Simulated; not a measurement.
# In5Ga3As8: levels of theory, part 2 of 2

Aim: for In5Ga3As8, compare levels of theory; the runs are relaxing the atoms and single point.

unnamed code; DFT PBEsol, scalar-relativistic, plane waves, PAW, and further levels as typed in the inputs.

### Step 5. Single point: HSE06, no spin

It takes the final geometry of step 2.

Input file input.yaml:

```yaml
crystal:
  lattice:
    - [0.0, 5.9064, 5.9064]
    - [5.9064, 0.0, 5.9064]
    - [5.9064, 5.9064, 0.0]
  atoms:
    - { symbol: In, position: [0.0005041343, -0.0005041343, -0.0005041343] }
    - { symbol: Ga, position: [0.0006497396, -0.0006497396, 0.5006497396] }
    - { symbol: In, position: [0.0005041343, 0.5005041343, -0.0005041343] }
    - { symbol: Ga, position: [0.0, 0.5, 0.5] }
    - { symbol: As, position: [0.1196106196, 0.1196382118, 0.1411129569] }
    - { symbol: As, position: [0.1152212686, 0.1349030803, 0.6152212686] }
    - { symbol: As, position: [0.1346543825, 0.6152212686, 0.1349030803] }
    - { symbol: As, position: [0.1152212686, 0.6346543825, 0.6152212686] }
    - { symbol: In, position: [0.5, 0.0, 0.0] }
    - { symbol: In, position: [0.4994958657, -0.0005041343, 0.5005041343] }
    - { symbol: Ga, position: [0.4993502604, 0.5006497396, -0.0006497396] }
    - { symbol: In, position: [0.4994958657, 0.5005041343, 0.5005041343] }
    - { symbol: As, position: [0.6196382118, 0.1411129569, 0.1196382118] }
    - { symbol: As, position: [0.6411129569, 0.1196382118, 0.6196106196] }
    - { symbol: As, position: [0.6196382118, 0.6196106196, 0.1196382118] }
    - { symbol: As, position: [0.6349030803, 0.6152212686, 0.6346543825] }
scf:
  occupations: { method: gaussian, width: 0.01 }
  n_extra_bands: 12
output:
  eigenvalues: true
  eigenstates: { kpoints: [[0, 0, 0]], e_range: [-2, 2] }
  write_density: true
  write_potential: true
  elf: true
  volumetric_format: npy
hamiltonian:
  xc: hse06
kpoints:
  mp_grid: { grid: [3, 3, 3] }
```

The run is started by

```
$ dft run input.yaml --threads 16 --pin off --max-ram 49152MiB --backend cpu --events-out ev --progress --plain --runs-dir out
```

What it wrote:

```text
Warning: RAYON_NUM_THREADS=16 ignored (pool sized by the plan → 16); use --threads N
scf.n_extra_bands = 12 over 112 filled bands (N_el = 224.0): the run solves 124 bands
Engine: dft, aarch64-unknown-linux-gnu
Pseudopotentials: kind: paw
Pseudopotential: In, paw, valence charge 13, recommended cutoff 420 eV (normal), In.paw
Pseudopotential: Ga, paw, valence charge 13, recommended cutoff 420 eV (normal), Ga.paw
Pseudopotential: As, paw, valence charge 15, recommended cutoff 420 eV (normal), As.paw
Functional definition: HSE06
  parameter a = 0.25
  parameter omega = 0.11/bohr
  exchange = pbe_x - a*pbe_x_sr(omega) + a*exact_x_sr(omega)
  correlation = pbe_c
Crystal: 16 atoms, lattice volume = 412.096 Å³
Basis set: ecut = 420 eV, 7991 PW (Γ)
Bands: 124, of which v1, the nominal top of the filled ones, is band 112 counted from 1 (111 counted from 0)
Symmetry: 8 space group operations
Space group: I-4m2 (ITA 119), of the structure as read, at distance tolerance 7.4e-5 Å
k-points: 6 of 27 (time reversal used)
Non-local potential: In, projectors of the file, l = 0: 2, l = 1: 2, l = 2: 2, l = 3: 2
Non-local potential: Ga, projectors of the file, l = 0: 2, l = 1: 2, l = 2: 3, l = 3: 1
Non-local potential: As, projectors of the file, l = 0: 2, l = 1: 2, l = 2: 3, l = 3: 1
PAW form: soft (Blöchl's): semilocal exchange-correlation on the pseudo side does not see the compensation charge
PAW frozen core: In, regenerated for the run's functional, and the local potential with it (the file was generated under x = pbe(κ = 0.804, μ = 0.2195149727645171), c = pbe(β = 0.06672455060314922))
PAW frozen core: Ga, regenerated for the run's functional, and the local potential with it (the file was generated under x = pbe(κ = 0.804, μ = 0.2195149727645171), c = pbe(β = 0.06672455060314922))
PAW frozen core: As, regenerated for the run's functional, and the local potential with it (the file was generated under x = pbe(κ = 0.804, μ = 0.2195149727645171), c = pbe(β = 0.06672455060314922))
PAW one-centre angular grid: In, 590 points (default); XC on 64 Gauss nodes
PAW one-centre angular grid: Ga, 590 points (default); XC on 64 Gauss nodes
PAW one-centre angular grid: As, 590 points (default); XC on 64 Gauss nodes
Initial density: superposition of atomic densities (neutral atoms: chi_scale 0, normalization atom), corrected by the library's trained network
Initial wavefunctions: pseudopotential atomic-orbital guess
Functional: x = pbe(κ = 0.804, μ = 0.2195149727645171), c = pbe(β = 0.06672455060314922), warm-up for x = pbe(κ = 0.804, μ = 0.2195149727645171) + 0.25 (exact − pbe) at short range (hse, ω = 0.20786987370883472 Å⁻¹), c = pbe(β = 0.06672455060314922); HSE06 as pw.x's `hse` composes it (authors' and Libxc's form: `xc: wpbeh`)
SCF iter   1: F=—  HF=-78191.189406 eV  |F-HF|=—  |Δ(HF+E_count)|=         —  Δρ=1.97e-3  dr2=3.67e-2  ethr=1.77e-3  ⟨swp⟩=6.7  Hψ=2974  notcnv=0
preconditioner: auto → Kerker (q_TF=auto, 2.465 Å⁻¹)  [metal: Δε(μ)=0.000 eV  Ē_g=13.026 eV  σ=0.010 eV  W_gap=0.00  n_scr=112 (ndim 8)  ℏωp=22.0 eV  f_vac=0.094  D(μ)=8.36/eV (n_scr^D=58)]
SCF iter   2: F=—  HF=-78191.183372 eV  |F-HF|=—  |Δ(HF+E_count)|=   6.03e-3  Δρ=1.10e-3  dr2=1.30e-2  ethr=1.64e-5  ⟨swp⟩=4.7  Hψ=1921  notcnv=0  defer=8
SCF iter   3: F=—  HF=-78191.181394 eV  |F-HF|=—  |Δ(HF+E_count)|=   1.98e-3  Δρ=4.72e-4  dr2=2.75e-3  ethr=5.78e-6  ⟨swp⟩=4.8  Hψ=1856  notcnv=0  defer=2
SCF iter   4: F=—  HF=-78191.181094 eV  |F-HF|=—  |Δ(HF+E_count)|=   3.00e-4  Δρ=2.40e-4  dr2=6.89e-4  ethr=1.23e-6  ⟨swp⟩=4.3  Hψ=1894  notcnv=0  defer=2
SCF iter   5: F=—  HF=-78191.181230 eV  |F-HF|=—  |Δ(HF+E_count)|=   1.36e-4  Δρ=1.32e-4  dr2=1.87e-4  ethr=3.07e-7  ⟨swp⟩=5.7  Hψ=1745  notcnv=0  defer=2
SCF iter   6: F=—  HF=-78191.181274 eV  |F-HF|=—  |Δ(HF+E_count)|=   4.38e-5  Δρ=6.56e-5  dr2=3.96e-5  ethr=8.33e-8  ⟨swp⟩=4.3  Hψ=1906  notcnv=0  defer=1
SCF iter   7: F=—  HF=-78191.181277 eV  |F-HF|=—  |Δ(HF+E_count)|=   3.57e-6  Δρ=3.38e-5  dr2=1.02e-5  ethr=1.77e-8  ⟨swp⟩=4.2  Hψ=1991  notcnv=0  defer=1
SCF iter   8: F=—  HF=-78191.181278 eV  |F-HF|=—  |Δ(HF+E_count)|=   9.08e-7  Δρ=1.34e-5  dr2=2.49e-6  ethr=4.56e-9  ⟨swp⟩=3.7  Hψ=1883  notcnv=0  defer=1
SCF iter   9: F=—  HF=-78191.181278 eV  |F-HF|=—  |Δ(HF+E_count)|=   5.84e-9  Δρ=8.15e-6  dr2=6.26e-7  ethr=1.11e-9  ⟨swp⟩=4.2  Hψ=2072  notcnv=0  defer=1
SCF iter  10: F=—  HF=-78191.181278 eV  |F-HF|=—  |Δ(HF+E_count)|=   1.85e-8  Δρ=4.98e-6  dr2=1.91e-7  ethr=2.79e-10  ⟨swp⟩=4.2  Hψ=1911  notcnv=0  defer=1
[... 4 lines left out ...]
SCF 1 converged in 14 iterations: F = -78191.181278 eV  dr2 = 5.18e-10
Initial density: handed on by an earlier stage of this run
Initial wavefunctions: those handed on with the density
Functional: x = pbe(κ = 0.804, μ = 0.2195149727645171) + 0.25 (exact − pbe) at short range (hse, ω = 0.20786987370883472 Å⁻¹), c = pbe(β = 0.06672455060314922); HSE06 as pw.x's `hse` composes it (authors' and Libxc's form: `xc: wpbeh`)
Exchange kernel: α = 0.2500, screened, ω = 0.2079 Å⁻¹, Wigner–Seitz truncation, v(0) = 1046.7775 eV·Å³, q-mesh 3×3×3, nearest image of the exchange supercell L = 25.06 Å, pair-density grid 32×32×32, without the augmentation charges, whose exchange is taken in its separable form by FFT convolution over the k-point mesh (sized by the pseudopotential files, 48×48×48 at the most), smooth part of the exact exchange by density-matrix convolution
Frozen-core exchange: fock
[... 2 lines left out ...]
eigensolver tolerance schedule calibrated: the retry pair's looser diagonalisation under-reported the residual by θ = 0.39 (0.11/decade); ethr = c·dr2/N_el runs at the constant in force after the calibration composes with the one it found (an armed cap, an earlier calibration), c = 7.8e-2
preconditioner: auto → none  [insulator: Δε(μ)=0.511 eV  Ē_g=15.160 eV  σ=0.010 eV  W_gap=1.00  n_scr=112 (ndim 8)  ℏωp=22.0 eV  f_vac=0.087  D(μ)=0.00/eV (n_scr^D=0)]
[... 4 lines left out ...]
iter 6 solved again at ethr=7.54e-9 eV; its pass at ethr=5.34e-7 eV (dr2=2.16e-5 eV) is discarded
SCF iter   6: F=—  HF=-78222.626210 eV  |F-HF|=—  |Δ(HF+E_count)|=   9.19e-4  Δρ=8.37e-5  dr2=2.18e-4  ethr=7.54e-9  ⟨swp⟩=4.3  Hψ=3776  notcnv=0
SCF iter   7: F=—  HF=-78222.627713 eV  |F-HF|=—  |Δ(HF+E_count)|=   1.50e-3  Δρ=1.51e-4  dr2=9.70e-5  ethr=7.31e-9  ⟨swp⟩=5.0  Hψ=2991  notcnv=0
SCF iter   8: F=-78222.627679 eV  HF=-78222.627683 eV  |F-HF|=3.60e-6  |Δ(HF+E_count)|=   3.01e-5  Δρ=1.62e-5  dr2=8.79e-6  ethr=7.31e-9  ⟨swp⟩=5.0  Hψ=2095  notcnv=0
SCF 2 stopped early in 8 iterations: F = -78222.627679 eV  dr2 = 8.79e-6
hybrid outer 1: dexx = +8.988e-2 eV, tail = 5.23e-4 eV
Exchange kernel: α = 0.2500, screened, ω = 0.2079 Å⁻¹, Wigner–Seitz truncation, v(0) = 1046.7775 eV·Å³, q-mesh 3×3×3, nearest image of the exchange supercell L = 25.06 Å, pair-density grid 32×32×32, without the augmentation charges, whose exchange is taken in its separable form by FFT convolution over the k-point mesh (sized by the pseudopotential files, 48×48×48 at the most), smooth part of the exact exchange by density-matrix convolution
Frozen-core exchange: fock
SCF iter   1: F=—  HF=-78222.628829 eV  |F-HF|=—  |Δ(HF+E_count)|=         —  Δρ=5.78e-5  dr2=1.41e-5  ethr=1.17e-6  ⟨swp⟩=4.8  Hψ=1604  notcnv=0
preconditioner: auto → none  [insulator: Δε(μ)=0.624 eV  Ē_g=15.095 eV  σ=0.010 eV  W_gap=1.00  n_scr=112 (ndim 8)  ℏωp=22.0 eV  f_vac=0.089  D(μ)=0.00/eV (n_scr^D=0)]
SCF iter   2: F=—  HF=-78222.628839 eV  |F-HF|=—  |Δ(HF+E_count)|=   9.82e-6  Δρ=2.86e-5  dr2=7.00e-6  ethr=4.45e-9  ⟨swp⟩=4.7  Hψ=2600  notcnv=0
SCF iter   3: F=—  HF=-78222.628838 eV  |F-HF|=—  |Δ(HF+E_count)|=   8.28e-7  Δρ=1.13e-5  dr2=4.66e-6  ethr=1.19e-9  ⟨swp⟩=3.0  Hψ=1669  notcnv=0
SCF iter   4: F=—  HF=-78222.628925 eV  |F-HF|=—  |Δ(HF+E_count)|=   8.75e-5  Δρ=1.31e-5  dr2=9.14e-7  ethr=1.52e-10  ⟨swp⟩=5.0  Hψ=3039  notcnv=0
SCF iter   5: F=—  HF=-78222.628925 eV  |F-HF|=—  |Δ(HF+E_count)|=   3.29e-7  Δρ=3.48e-6  dr2=1.28e-7  ethr=1.52e-10  ⟨swp⟩=4.2  Hψ=1977  notcnv=0
SCF iter   6: F=-78222.628925 eV  HF=-78222.628925 eV  |F-HF|=1.29e-8  |Δ(HF+E_count)|=   2.19e-8  Δρ=1.47e-6  dr2=8.48e-8  ethr=2.63e-11  ⟨swp⟩=4.0  Hψ=1955  notcnv=0
SCF 3 converged in 6 iterations: F = -78222.628925 eV  dr2 = 8.48e-8
hybrid outer 2: dexx = +9.238e-6 eV, tail = 3.90e-7 eV, Δε = 3.06e-3 eV (about 1.35e-4 eV left of the loop's levels)
NSCF: frozen V_eff on 1 k-points
hybrid SCF converged: 2 outer / 14 inner (+14 warm-up), last move |dexx| = 9.24e-6 eV, tail = 3.90e-7 eV
Stability not checked: this state was not tested for a lower state beside it, because the functional holds exact exchange (a hybrid, or Hartree-Fock), whose exchange loop this test does not read (fock_operator; see scf.lower_state_search)
Free energy (F): -78222.628926 eV
Frozen-core exchange: fock
Harris-Foulkes:  -78222.628926 eV  (|F-HF|=1.29e-8)
Internal energy: -78222.628926 eV  (E = F + TS)
E sigma→0 (E₀):  -78222.628926 eV
Fermi energy:    7.901557 eV
--- Per-component energies (eV) ---
  E_band       = -3056.831039
  E_kinetic    = 2384.836817
  E_local      = -28311.550044  (includes V_loc(G=0)·N_el)
  E_nonlocal   = -2251.498998
  E_hartree    = 13962.813032
  E_xc         = -1531.374779
  E_vxc        = -1043.654879  (∫ρ·V_xc dr)
  E_exx        = -796.040637  (= α·E_x^exact, valence–valence)
  E_paw        = -41050.280750  (= ΣΔE_a)
  E_vpaw       = -168.515473  (= ΣTr[D̂ρ^β])
  E_aug_tail   = -0.000164  (compensation charges beyond the density's cutoff)
  E_ewald      = -20626.344333
  E_core_change = -3.189069  (= ΣΔE_core)
  E_smearing   = -0.000000  (= −TS)
  E_closure    = -0.000000  (closes the sum)
  Σ components = -78222.628926   (vs F -78222.628926, Δ=-1.46e-11)
--- Band table (eV; the first three rows and the last of 6) ---
  k-point 0: bands = ["-30.9848", "-30.9842", "-30.9842", "-30.9840", "-30.9820", "-30.9819", "-30.9813", "-30.9813", "-30.9776", "-30.9772", "-30.9772", "-30.9769", "-30.9697", "-30.9697", "-30.9697", "-30.9696", "-30.9696", "-30.9694", "-30.9694", "-30.9694", "-30.8106", "-30.8103", "-30.8101", "-30.8101", "-30.8057", "-30.8056", "-30.8055", "-30.8055", "-30.8054", "-30.8053", "-30.8049", "-30.8049", "-30.7951", "-30.7950", "-30.7950", "-30.7950", "-30.7949", "-30.7947", "-30.7947", "-30.7944", "-10.0014", "-10.0014", "-10.0001", "-9.9463", "-9.9436", "-9.9436", "-9.9284", "-9.9255", "-9.9255", "-9.9246", "-9.9187", "-9.8692", "-9.8682", "-9.8581", "-9.8578", "-8.7306", "-8.6955", "-8.6955", "-8.6687", "-8.6654", "-8.6106", "-8.6106", "-8.5583", "-8.5583", "-8.5518", "-8.5474", "-8.5245", "-8.5095", "-8.5095", "-8.5032", "-8.4979", "-8.4693", "-8.4676", "-8.4676", "-8.4539", "-8.4439", "-8.4374", "-8.4374", "-8.4222", "-8.3901", "-5.7890", "-4.1270", "-4.0629", "-4.0347", "-4.0347", "-3.3702", "-3.3702", "-3.3665", "0.3415", "0.7190", "0.7516", "1.1108", "1.1108", "1.1963", "1.2461", "4.7670", "4.8252", "4.8252", "4.9325", "4.9325", "5.0569", "6.1530", "6.1530", "6.3036", "6.4851", "6.4851", "6.5528", "6.6543", "6.7177", "7.5252", "7.5892", "7.5892", "8.2138", "8.8802", "9.1827", "9.3841", "9.3841", "9.6848", "9.6848", "9.6888", "10.0017", "10.1199", "10.3076", "12.1792"]
  k-point 1: bands = ["-30.9847", "-30.9842", "-30.9842", "-30.9840", "-30.9820", "-30.9818", "-30.9815", "-30.9813", "-30.9775", "-30.9772", "-30.9772", "-30.9770", "-30.9697", "-30.9697", "-30.9696", "-30.9696", "-30.9695", "-30.9695", "-30.9695", "-30.9694", "-30.8106", "-30.8104", "-30.8101", "-30.8101", "-30.8057", "-30.8055", "-30.8055", "-30.8055", "-30.8054", "-30.8054", "-30.8050", "-30.8049", "-30.7951", "-30.7950", "-30.7950", "-30.7950", "-30.7949", "-30.7947", "-30.7947", "-30.7945", "-10.0011", "-10.0007", "-9.9988", "-9.9448", "-9.9433", "-9.9433", "-9.9297", "-9.9277", "-9.9253", "-9.9237", "-9.9185", "-9.8690", "-9.8684", "-9.8580", "-9.8579", "-8.7216", "-8.6902", "-8.6831", "-8.6678", "-8.6591", "-8.6137", "-8.6062", "-8.5764", "-8.5567", "-8.5497", "-8.5431", "-8.5266", "-8.5170", "-8.5161", "-8.5099", "-8.4901", "-8.4747", "-8.4647", "-8.4625", "-8.4578", "-8.4467", "-8.4439", "-8.4393", "-8.4240", "-8.3939", "-5.4725", "-4.6619", "-3.9730", "-3.9213", "-3.9133", "-3.6047", "-3.5756", "-3.5687", "0.7454", "0.9673", "1.1172", "1.4193", "1.5129", "1.5916", "2.2570", "4.2519", "4.3282", "4.4010", "4.8453", "4.9469", "5.1269", "5.1479", "5.1800", "5.1818", "5.3063", "5.8748", "5.9108", "6.0771", "6.6723", "6.7420", "7.2348", "7.2495", "9.2307", "9.6114", "10.1103", "10.1128", "10.1946", "10.5094", "10.5839", "10.6099", "11.4824", "11.5209", "11.6313", "12.4832"]
  k-point 2: bands = ["-30.9846", "-30.9843", "-30.9842", "-30.9840", "-30.9818", "-30.9818", "-30.9815", "-30.9814", "-30.9775", "-30.9773", "-30.9772", "-30.9770", "-30.9697", "-30.9697", "-30.9697", "-30.9696", "-30.9695", "-30.9695", "-30.9695", "-30.9694", "-30.8105", "-30.8103", "-30.8102", "-30.8101", "-30.8056", "-30.8056", "-30.8055", "-30.8055", "-30.8054", "-30.8053", "-30.8050", "-30.8049", "-30.7951", "-30.7951", "-30.7951", "-30.7950", "-30.7949", "-30.7947", "-30.7946", "-30.7945", "-10.0009", "-10.0004", "-9.9974", "-9.9435", "-9.9434", "-9.9432", "-9.9295", "-9.9293", "-9.9269", "-9.9234", "-9.9184", "-9.8691", "-9.8685", "-9.8580", "-9.8580", "-8.7175", "-8.6892", "-8.6765", "-8.6623", "-8.6530", "-8.6117", "-8.6071", "-8.5882", "-8.5573", "-8.5491", "-8.5474", "-8.5271", "-8.5246", "-8.5162", "-8.5086", "-8.4855", "-8.4704", "-8.4687", "-8.4632", "-8.4602", "-8.4480", "-8.4453", "-8.4421", "-8.4238", "-8.3949", "-5.3653", "-4.3119", "-4.2941", "-4.1132", "-4.0597", "-4.0242", "-3.3291", "-3.3236", "0.7736", "0.9964", "1.3303", "1.6826", "1.7915", "1.8119", "2.3586", "4.2095", "4.3066", "4.3582", "4.3769", "4.6741", "4.6961", "4.9208", "5.0446", "5.0908", "5.3891", "5.4290", "6.2563", "6.3107", "6.4059", "6.5214", "6.6939", "6.7649", "9.8963", "10.3822", "10.4849", "10.6559", "10.7128", "10.7662", "11.0082", "11.1766", "11.2953", "11.3710", "11.7476", "11.8603"]
  k-point 5: bands = ["-30.9846", "-30.9843", "-30.9842", "-30.9840", "-30.9820", "-30.9818", "-30.9814", "-30.9813", "-30.9775", "-30.9772", "-30.9772", "-30.9771", "-30.9697", "-30.9697", "-30.9696", "-30.9696", "-30.9695", "-30.9695", "-30.9695", "-30.9695", "-30.8105", "-30.8104", "-30.8101", "-30.8101", "-30.8056", "-30.8055", "-30.8055", "-30.8055", "-30.8055", "-30.8054", "-30.8050", "-30.8049", "-30.7951", "-30.7950", "-30.7950", "-30.7950", "-30.7948", "-30.7947", "-30.7947", "-30.7946", "-10.0008", "-10.0005", "-9.9987", "-9.9448", "-9.9430", "-9.9430", "-9.9297", "-9.9276", "-9.9251", "-9.9237", "-9.9185", "-9.8688", "-9.8685", "-9.8580", "-9.8578", "-8.7094", "-8.6898", "-8.6784", "-8.6773", "-8.6536", "-8.6162", "-8.6069", "-8.5755", "-8.5527", "-8.5499", "-8.5432", "-8.5298", "-8.5217", "-8.5180", "-8.5129", "-8.4855", "-8.4778", "-8.4662", "-8.4586", "-8.4573", "-8.4521", "-8.4460", "-8.4371", "-8.4264", "-8.3980", "-4.9959", "-4.8234", "-4.5412", "-4.0377", "-3.9788", "-3.5791", "-3.5161", "-3.5044", "0.7309", "1.1429", "1.5038", "1.6024", "2.0865", "2.7825", "2.9498", "3.4429", "3.7442", "3.9525", "4.0946", "4.3534", "4.5952", "5.1557", "5.1570", "5.3099", "5.5089", "5.5526", "5.8218", "5.8594", "5.8613", "5.9498", "6.3143", "7.0953", "10.0817", "10.5520", "10.9413", "10.9810", "11.4654", "11.5665", "11.7874", "11.8025", "11.8550", "11.9515", "12.0224", "12.0749"]
```

It took 100 s on 16 threads of Arm Neoverse V1, shared host; peak memory 7.2 GiB.

The maps below are laid out on this run's own conventional cell (a, b, c = 8.353, 8.353, 11.813 Å).

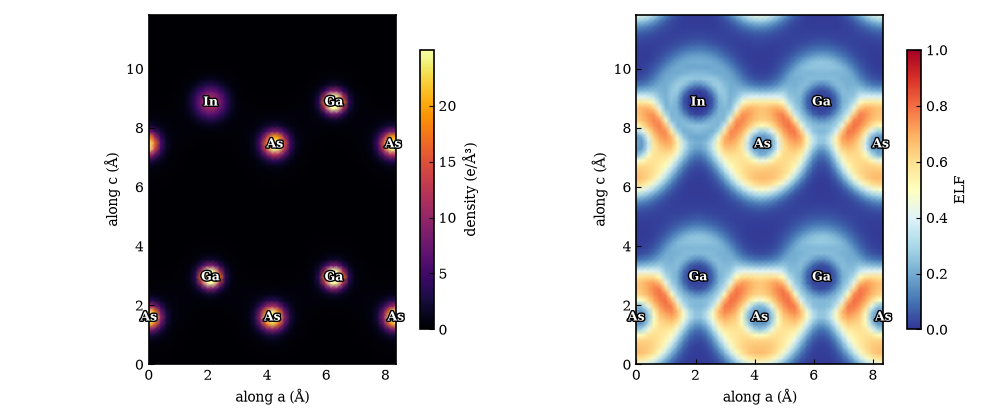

Density (left) and ELF (right) in a lattice plane of the grid's cell (edges 8.35 and 11.81 Å, at 0.250 of the third edge), which holds Ga and As and In. Only atoms in the plane are labelled; the density scale stops at 24.98 e/Å³. Both are smooth fields of the valence electrons: close to the nuclei they are not physical.

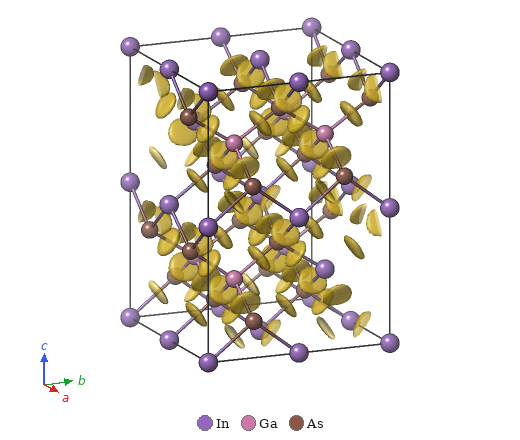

Surface of ELF = 0.72, drawn in one cell.

Outside the cores ELF peaks at 0.80 on the As–Ga line, 1.1 Å from As; 0.78 on the As–In line, 1.1 Å from As.

### Step 6. The runs side by side

The summary covers parts 1 to 2.

| step | level | volume (Å³/atom) | pressure (GPa) | energy (eV) | gap on the mesh (eV) | time |
| --- | --- | --- | --- | --- | --- | --- |
| 2 | PBEsol | 25.76 | 0.8 | -77364.215 | n/a | 14 s |
| 3 | r2SCAN | 25.76 | n/a | -78352.612 | 0.29 | 9.9 s |
| 4 | r2SCAN with spin-orbit coupling | 25.76 | n/a | -78273.084 | 0.18 | 94 s |
| 5 | HSE06 | 25.76 | n/a | -78222.629 | 0.62 | 100 s |

Totals of different systems or levels have different zeros; only balanced differences at one level mean anything.

**Reading.** The rows set the runs side by side; convergence of the settings was not tested in this session.
